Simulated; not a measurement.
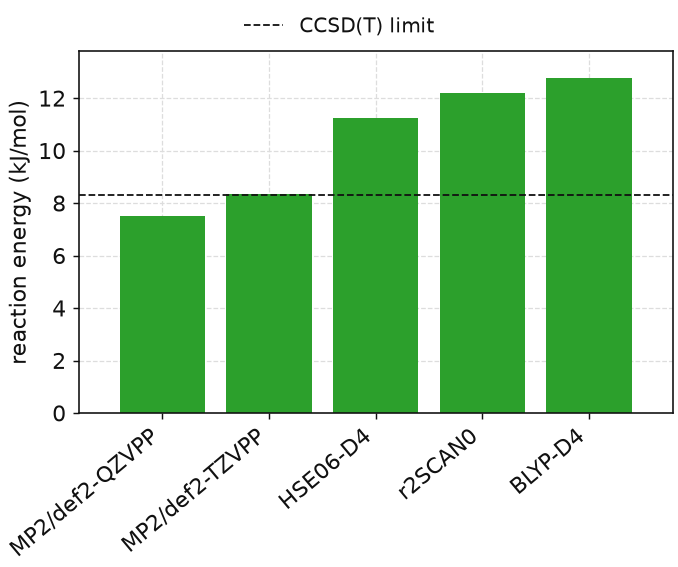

Electronic reaction energy of C₂H₅BClF (CCB(F)Cl) + HBr (Br) → C₂H₅BBrF (CCB(F)Br) + HCl (Cl) (SMILES in brackets) at several levels (functionals in def2-TZVPP unless a basis is named), isolated molecules at PBE0-D4 triple-zeta geometries, minima by their frequencies, no zero-point or thermal terms. The line is frozen-core CCSD(T) at the basis limit (MP2 extrapolated from triple and quadruple zeta, plus CCSD(T) less MP2 in a smaller set). No dispersion term is added to r2SCAN0. The distance of MP2/def2-QZVPP and MP2/def2-TZVPP to the limit includes basis error.

What range do the values span, the line included?

From 7.5 kJ/mol (MP2/def2-QZVPP) to 12.8 kJ/mol (BLYP-D4).

What do zero-point energy and temperature add?

Zero-point change 0.5 kJ/mol; at 298.15 K and 1 bar the CCSD(T) limit plus thermal terms gives an enthalpy of reaction of 9.3 and a free energy of 9.2 kJ/mol (harmonic PBE0-D4 modes, ideal gas).

Caveats: no scalar relativity up to krypton; outer-core shells are correlated without core-valence functions, which makes the correlated values less sure; one conformer of each flexible molecule.
